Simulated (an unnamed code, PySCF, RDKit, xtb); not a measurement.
# Solving CHOP+, step by step, part 2 of 2

Given the formula CHOP+ (charge +1, odd number of electrons) and nothing else, which arrangement of the atoms is the most stable in the gas at 298.15 K, and what are its properties?

xtb, the unnamed code and PySCF; isolated molecules. The steps go on from the part before.

## (12) Putting it together

Energies in kcal/mol from c127b; G adds the thermal terms to the CCSD(T)/def2-TZVPP energy. The columns left of the relaxed level are at the tight-binding geometries.

```csv
label,SMILES,spin,GFN2-xTB,HF/STO-3G,r2SCAN-D4/def2-SVP,PBE0-D3(BJ)/def2-SVP,HF/def2-TZVPP,MP2/def2-TZVPP,CCSD(T)/def2-TZVPP,G,share at equilibrium,T1
c127b,[O][C][PH] ‡,doublet,0.0,0.0,0.0,0.0,0.0,0.0,0.0,0.0,100.0 %,0.022
c001,O[C+]=[P],doublet,8.3,25.3,20.7,22.0,29.1,36.6,26.0,28.2,< 0.1 %,0.053
c058a,[CH+]1O[P]1,doublet,15.3,20.3,27.7,25.8,30.8,30.8,27.2,29.0,< 0.1 %,0.031
```

‡ marks the bonded skeleton alone, with all bonds drawn single: no Lewis structure was assigned that passes a check against the bond lengths.

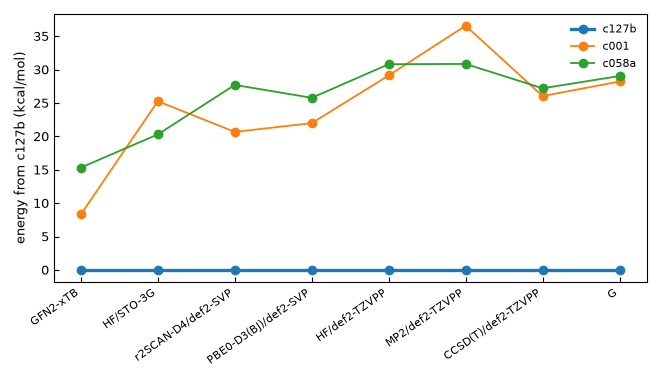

The finalists at each level, measured from c127b.

Lowest found: c127b, `[O][C][PH]` ‡, a doublet of point group Cs. Bond lengths: C1–O2 1.122 Å, C1–P3 1.795 Å, P3–H4 1.438 Å. Angles: O2–C1–P3 174.5°, C1–P3–H4 87.0°.

```xyz
4

C     1.2461    1.5469    0.4206
O     0.3274    1.2139   -0.1314
P     2.8049    2.0386    1.1615
H     2.0526    2.3767    2.3390
```

‡ marks the bonded skeleton alone, with all bonds drawn single: no Lewis structure was assigned that passes a check against the bond lengths.

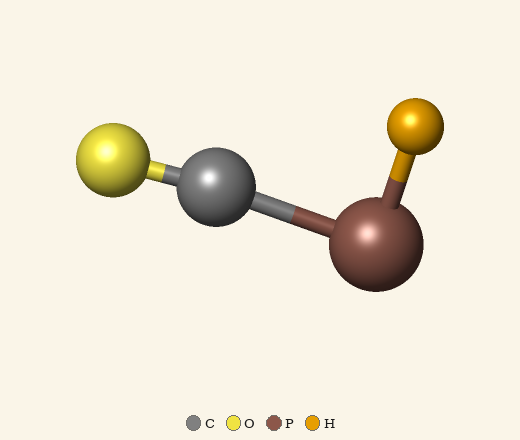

The lowest structure found, seen from a chosen angle (carbon grey, oxygen yellow, phosphorus brown, hydrogen amber).

## (13) Density, orbitals and dipole (PBE0/def2-TZVPD)

input.yaml

```yaml
crystal:
  periodic: [false, false, false]
  atoms:
    - {symbol: C, position_ang: [1.246050, 1.546874, 0.420577]}
    - {symbol: O, position_ang: [0.327373, 1.213903, -0.131385]}
    - {symbol: P, position_ang: [2.804860, 2.038553, 1.161534]}
    - {symbol: H, position_ang: [2.052578, 2.376689, 2.339014]}
basis:
  gaussian:
    orbitals: def2-TZVPD
total_charge: 1
magnetization:
  spin_polarized: true
  initial_magnetization: 1
hamiltonian:
  xc: pbe0
output:
  forces: true
  orbitals: {seedname: orbitals}
```

On the command line:

```console
$ dft run input.yaml --threads 1 --pin off --max-ram 2610MiB --events-out events.jsonl --progress --plain --runs-dir runs
```

What it wrote, cut to the lines that bear on the results:

```text
Warning: RAYON_NUM_THREADS=1 ignored (pool sized by the plan → 1); use --threads N
Functional definition: PBE0
  name "PBE0"
[...]
701 factors; their error is unknown
[...]
mean field -12373.50025454 eV, -454.7177472947 hartree, gradient 1.1e-5 eV, S^2 0.757606; 0 other end points of the search recorded, 0 dependent functions left out
[...]
reference -12373.50027989 eV, -454.7177482262 hartree; 15, 14 occupied and 114, 115 virtual orbitals, 701 factors
Total energy: -12373.50027989 eV, -454.7177482262 hartree
Atom 0 at     1.246050     1.546874     0.420577 Å, force    -0.291554    -0.110013    -0.186840 eV/Å
Atom 1 at     0.327373     1.213903    -0.131385 Å, force     0.474673     0.177399     0.299532 eV/Å
Atom 2 at     2.804860     2.038553     1.161534 Å, force    -0.221729    -0.023545     0.018396 eV/Å
Atom 3 at     2.052578     2.376689     2.339014 Å, force     0.038610    -0.043841    -0.131088 eV/Å
Dipole moment:     0.258136     0.149715     0.304900 e Å
```

Wall time 5.1 s (1 thread of Arm Neoverse V1, shared host).

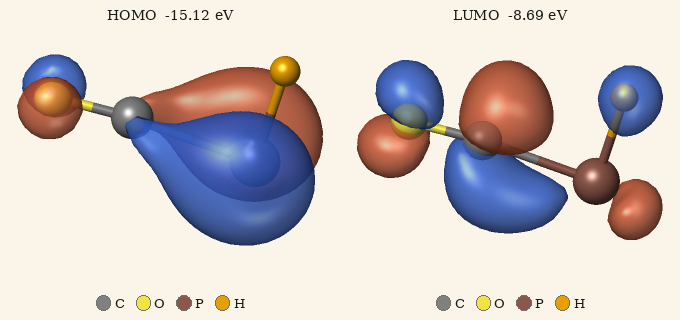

Frontier orbitals of this run (spin up), surfaces at ±0.2 Å^-3/2.

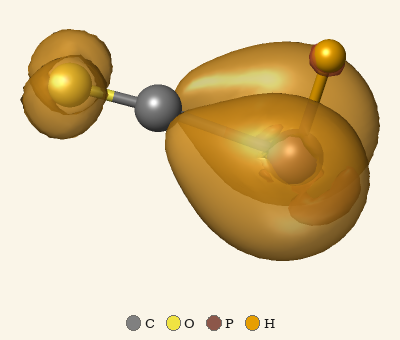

Spin density, surfaces at ±0.03 e/Å³.

## (14) Frequencies after a tight-binding relaxation (GFN2-xTB)

start.xyz

```xyz
4
c127b
C      1.246050     1.546874     0.420577
O      0.327373     1.213903    -0.131385
P      2.804860     2.038553     1.161534
H      2.052578     2.376689     2.339014
```

On the command line:

```console
$ xtb start.xyz --gfn 2 --ohess tight --chrg 1 --uhf 1
```

What it wrote, cut to the lines that bear on the results:

```text
* xtb version 6.7.1
[...]
          :  # basis functions                  19          :
[...]
          :  # electrons                        15          :
[...]
          :  Hamiltonian                  GFN2-xTB          :
[...]
          :  net charge                          1          :
          :  unpaired electrons                  1          :
[...]
   *** convergence criteria satisfied after 11 iterations ***
[...]
   *** GEOMETRY OPTIMIZATION CONVERGED AFTER 10 ITERATIONS ***
[...]
   *** convergence criteria satisfied after 3 iterations ***
[...]
         ::                     SUMMARY                     ::
         :::::::::::::::::::::::::::::::::::::::::::::::::::::
         :: total energy              -8.672214396217 Eh    ::
         :: gradient norm              0.000148945194 Eh/a0 ::
         :: HOMO-LUMO gap              2.452857694629 eV    ::
         ::.................................................::
         :: SCC energy                -8.773060526071 Eh    ::
         :: -> isotropic ES            0.135917229914 Eh    ::
         :: -> anisotropic ES         -0.016929346282 Eh    ::
         :: -> anisotropic XC          0.003799655724 Eh    ::
         :: -> dispersion             -0.001353504802 Eh    ::
         :: repulsion energy           0.100846129855 Eh    ::
         :: add. restraining           0.000000000000 Eh    ::
         :: total charge               1.000000000000 e     ::
         :::::::::::::::::::::::::::::::::::::::::::::::::::::
[...]
         8        1.0000           -0.6287020             -17.1079 (HOMO)
         9                         -0.5385609             -14.6550 (LUMO)
[...]
     #   Z          covCN         q      C6AA      α(0)
     1   6          1.784     0.212    26.207     8.275
     2   8          0.862     0.062    14.311     5.072
     3  15          1.910     0.520   155.769    23.578
     4   1          0.976     0.206     1.068     1.615
[...]
molecular dipole:
                 x           y           z       tot (Debye)
 q only:        4.047       3.683       2.202
   full:        3.819       3.683       2.285      14.682
molecular quadrupole (traceless):
[...]
          | TOTAL ENERGY               -8.672214396224 Eh   |
          | TOTAL ENTHALPY             -8.652641156994 Eh   |
          | TOTAL FREE ENERGY          -8.682351224529 Eh   |
          | GRADIENT NORM               0.000148811948 Eh/α |
[...]
```

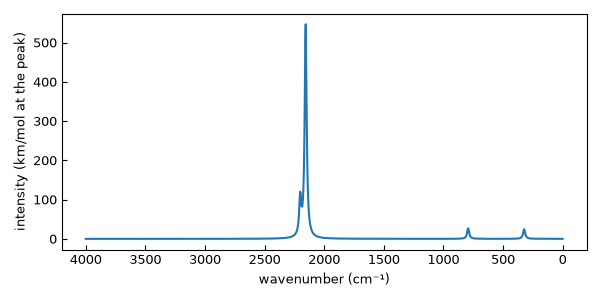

Harmonic infrared spectrum, unscaled, lines broadened by 10 cm⁻¹.

## (15) Electronic excitations (TD-PBE0/def2-SVPD)

mol.xyz

```xyz
4
CHOP
C      1.246050     1.546874     0.420577
O      0.327373     1.213903    -0.131385
P      2.804860     2.038553     1.161534
H      2.052578     2.376689     2.339014
```

job.py

```python
from pyscf import gto, dft, tdscf

molecule = gto.M(
    atom='mol.xyz',
    spin=1,
    basis='def2-svpd',
    charge=1,
    max_memory=1860,
    verbose=3,
)

myscf = dft.UKS(molecule)
myscf.xc = 'pbe0'
myscf = myscf.density_fit(auxbasis='def2-universal-jkfit')
myscf.max_cycle = 100
myscf.grids.level = 2
myscf.kernel()
if not myscf.converged:
    myscf = myscf.newton().run(myscf.mo_coeff, myscf.mo_occ)

energy = myscf.e_tot
print('E(%s) = %.9f' % ('PBE0', energy))

td = myscf.TDA()
td.nstates = 5
td.kernel()
td.analyze()
roots = td.e * 27.211386
osc = td.oscillator_strength()
print('state   eV      nm      f')
for i, (w, f) in enumerate(zip(roots, osc), 1):
    print('%3d %9.4f %8.1f %9.5f' % (i, w, 1239.842 / w, f))
```

On the command line:

```console
$ OMP_NUM_THREADS=1 python job.py
```

What it wrote:

```text
WARN: HOMO -0.240728856087496 >= LUMO -0.240728856087495

converged SCF energy = -454.472745518166  <S^2> = 0.75680898  2S+1 = 2.0067974
E(PBE0) = -454.472745518
Excitation energies (eV)
[2.92425611 4.38973963 5.22671012 5.60817621 6.07826846]

** Excitation energies and oscillator strengths **
state   eV      nm      f
  1    2.9243    424.0   0.00372
  2    4.3897    282.4   0.00047
  3    5.2267    237.2   0.02412
  4    5.6082    221.1   0.01045
  5    6.0783    204.0   0.00331
```

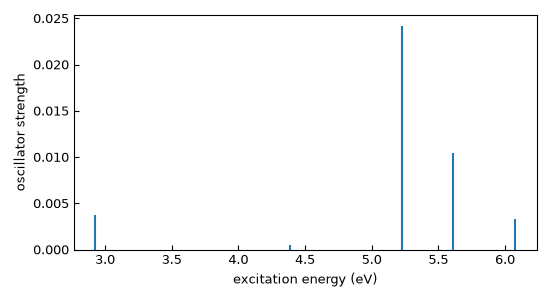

Vertical excitations as sticks.

The roots found:

```
excited state  energy (eV)  strength
            1        2.924    0.0037
            2        4.390    0.0005
            3        5.227    0.0241
            4        5.608    0.0104
            5        6.078    0.0033
```

## (16) One electron fewer at the same geometry (PBE0/def2-TZVPD)

input.yaml, as its differences from that of step 13:

```diff
@@ -10,10 +10,4 @@
     orbitals: def2-TZVPD
-total_charge: 1
-magnetization:
-  spin_polarized: true
-  initial_magnetization: 1
 hamiltonian:
   xc: pbe0
-output:
-  forces: true
-  orbitals: {seedname: orbitals}
+total_charge: 2
```

On the command line:

```console
$ dft run input.yaml --threads 1 --pin off --max-ram 2610MiB --events-out events.jsonl --progress --plain --runs-dir runs
```

What it wrote:

```text
Warning: RAYON_NUM_THREADS=1 ignored (pool sized by the plan → 1); use --threads N
Functional definition: PBE0
  name "PBE0"
  parameter a = 0.25
  parameter kappa = 0.804
  parameter beta = 0.06672455060314922
  exchange = (1 - a)*pbe_x(kappa = kappa, mu = beta*pi^2/3) + a*exact_x
  correlation = pbe_c(beta = beta)
701 factors; their error is unknown
mean field evaluation 1: about -12314.9732 eV, gradient 1.3e2 eV
mean field evaluation 2: about -11930.2462 eV, gradient 2.6e2 eV
mean field evaluation 4: about -12354.2127 eV, gradient 2.9e1 eV
mean field evaluation 8: about -12355.6624 eV, gradient 7.2e-2 eV
mean field evaluation 16: about -12355.6995 eV, gradient 1.6e-5 eV
mean field -12355.69954937 eV, -454.0635834455 hartree, gradient 1.6e-5 eV, S^2 0.000000; 0 other end points of the search recorded, 0 dependent functions left out
reference -12355.69957019 eV, -454.0635842103 hartree; 14, 14 occupied and 115, 115 virtual orbitals, 701 factors
Total energy: -12355.69957019 eV, -454.0635842103 hartree
```

It took 2 s on 1 thread of Arm Neoverse V1, shared host.

Difference from the parent: 17.80 eV. Only this spin of the product was run; a higher spin can lie lower.

## (17) One electron more at the same geometry (PBE0/def2-TZVPD)

input.yaml

```yaml
crystal:
  periodic: [false, false, false]
  atoms:
    - symbol: C
      position_ang: [1.246050, 1.546874, 0.420577]
    - symbol: O
      position_ang: [0.327373, 1.213903, -0.131385]
    - symbol: P
      position_ang: [2.804860, 2.038553, 1.161534]
    - symbol: H
      position_ang: [2.052578, 2.376689, 2.339014]
basis:
  gaussian:
    orbitals: def2-TZVPD
hamiltonian:
  xc: {name: PBE0}
scf:
  lower_state_search: "off"
```

On the command line:

```console
$ dft run input.yaml --threads 1 --pin off --max-ram 2610MiB --events-out events.jsonl --progress --plain --runs-dir runs
```

What it wrote, cut to the lines that bear on the results:

```text
Warning: RAYON_NUM_THREADS=1 ignored (pool sized by the plan → 1); use --threads N
Functional definition: PBE0
  name "PBE0"
[...]
701 factors; their error is unknown
[...]
mean field -12382.52482456 eV, -455.0493941257 hartree, gradient 3.4e-6 eV, S^2 0.000000; 0 other end points of the search recorded, 0 dependent functions left out
reference -12382.52485263 eV, -455.0493951573 hartree; 15, 15 occupied and 114, 114 virtual orbitals, 701 factors
Total energy: -12382.52485263 eV, -455.0493951573 hartree
Checks for a lower state left out: stability, starts, cluster_reference, orbital_swaps, neighbouring_geometries, increment
```

Run time: 1.4 s. Hardware: 1 thread of Arm Neoverse V1, shared host.

Parent less the species with the added electron: 9.02 eV.

## (18) The quartet at the same geometry (PBE0/def2-TZVPD)

input.yaml

```yaml
crystal:
  periodic: [false, false, false]
  atoms:
    - {symbol: C, position_ang: [1.246050, 1.546874, 0.420577]}
    - {symbol: O, position_ang: [0.327373, 1.213903, -0.131385]}
    - {symbol: P, position_ang: [2.804860, 2.038553, 1.161534]}
    - {symbol: H, position_ang: [2.052578, 2.376689, 2.339014]}
basis:
  gaussian:
    orbitals: def2-TZVPD
total_charge: 1
magnetization:
  spin_polarized: true
  initial_magnetization: 3
hamiltonian:
  xc: {name: PBE0}
```

On the command line:

```console
$ dft run input.yaml --threads 1 --pin off --max-ram 2610MiB --events-out events.jsonl --progress --plain --runs-dir runs
```

What it wrote:

```text
Warning: RAYON_NUM_THREADS=1 ignored (pool sized by the plan → 1); use --threads N
Functional definition: PBE0
  name "PBE0"
  parameter a = 0.25
  parameter kappa = 0.804
  parameter beta = 0.06672455060314922
  exchange = (1 - a)*pbe_x(kappa = kappa, mu = beta*pi^2/3) + a*exact_x
  correlation = pbe_c(beta = beta)
701 factors; their error is unknown
mean field evaluation 1: about -12345.3236 eV, gradient 6.7e1 eV
mean field evaluation 2: about -12014.3497 eV, gradient 1.9e2 eV
mean field evaluation 4: about -12364.1915 eV, gradient 3.2e1 eV
mean field evaluation 8: about -12368.1102 eV, gradient 3.1e-1 eV
mean field evaluation 16: about -12368.1555 eV, gradient 3.0e-3 eV
mean field evaluation 32: about -12367.9986 eV, gradient 2.3e0 eV
mean field -12368.15550901 eV, -454.5213315192 hartree, gradient 5.0e-5 eV, S^2 3.761087; 4 other end points of the search recorded, 0 dependent functions left out
reference -12368.15553819 eV, -454.5213325915 hartree; 16, 13 occupied and 113, 116 virtual orbitals, 701 factors
Total energy: -12368.15553819 eV, -454.5213325915 hartree
```

It took 6 s on 1 thread of Arm Neoverse V1, shared host.

It lies 5.34 eV above the doublet.

## (19) Stability of the SCF solution (PBE0/def2-SVP)

start.xyz, as its differences from that of step 14:

```diff
@@ -1,3 +1,3 @@
 4
-c127b
+
 C      1.246050     1.546874     0.420577
```

run.py

```python
from pyscf import gto, dft

mol = gto.M(
    atom='start.xyz',
    max_memory=1860,
    verbose=3,
    spin=1,
    charge=1,
    basis='def2-svp',
)

calc0 = dft.UKS(mol, xc='pbe0')
calc0 = calc0.density_fit(auxbasis='def2-universal-jkfit')
calc0.grids.level = 3
calc0.max_cycle = 100
calc0.kernel()
if not calc0.converged:
    calc0 = calc0.newton().run(calc0.mo_coeff, calc0.mo_occ)

etot = calc0.e_tot
print('Final energy', etot)
mo_i, mo_e, stable_i, stable_e = calc0.stability(internal=True, external=True, return_status=True)
print('stable: internal', stable_i, 'external', stable_e)
```

On the command line:

```console
$ OMP_NUM_THREADS=1 python run.py
```

What it wrote:

```text
WARN: HOMO -0.24012162689944 >= LUMO -0.24012162689944

converged SCF energy = -454.464241592522  <S^2> = 0.75639858  2S+1 = 2.0063884
Final energy -454.4642415925216
<class 'pyscf.df.df_jk.DFUKS'> wavefunction is stable in the internal stability analysis
<class 'pyscf.df.df_jk.DFUKS'> wavefunction is stable in the real -> complex stability analysis
<class 'pyscf.df.df_jk.DFUKS'> wavefunction has an UHF/UKS -> GHF/GKS instability
stable: internal True external False
```

The stability test raises a flag; for an open shell a flag towards a general spinor solution can be the free rotation of the spin.

## (20) What came out

What follows sums up all 2 parts.

| quantity | value |
| --- | --- |
| lowest structure found | [O][C][PH] ‡, doublet, Cs |
| next finalist | O[C+]=[P], doublet, 28.2 kcal/mol higher in G |
| share at equilibrium, among the finalists | 100.0 % |
| funnel | 26 starts, 6 minima at GFN2-xTB, 4 screening runs, 1 rescued, 3 relaxed, 3 ranked |
| harmonic wavenumbers, lowest and highest (PBE0-D3(BJ)/def2-SVP) | 339 and 2375 cm⁻¹ |
| rotational constants, same geometry | 8.267, 0.1738, 0.1702 cm⁻¹ |
| HOMO energy (highest over α and β) (PBE0/def2-TZVPD) | -15.12 eV |
| LUMO energy (lowest over α and β) (PBE0/def2-TZVPD) | -11.32 eV |
| lowest excitation (TD-PBE0/def2-SVPD) | 2.92 eV (f = 0.004) |
| strongest of the states computed, same level | 5.23 eV (f = 0.024) |
| vertical ionisation energy (to the singlet ion of charge +2) | 17.80 eV |
| vertical recombination energy (electron added) | 9.02 eV |
| vertical quartet less doublet | +5.34 eV |

What this shows: The lowest structure found is `[O][C][PH]` ‡. The margin of 28.2 kcal/mol over the next finalist is beyond the usual error of the last level; it says nothing of structures that weren't ranked. GFN2-xTB, HF/STO-3G, r2SCAN-D4/def2-SVP, PBE0-D3(BJ)/def2-SVP, HF/def2-TZVPP and MP2/def2-TZVPP already put its bonding pattern lowest among the structures in one piece. A large T1 diagnostic among the finalists warns that one reference determinant may not suffice. It concerns: the finalist O[C+]=[P] (doublet). The stability test raises a flag; for an open shell a flag towards a general spinor solution can be the free rotation of the spin. The search is not exhaustive (a finite list of starts, one conformer a finalist), so a lower isomer can't be ruled out.

‡ marks the bonded skeleton alone, with all bonds drawn single: no Lewis structure was assigned that passes a check against the bond lengths.
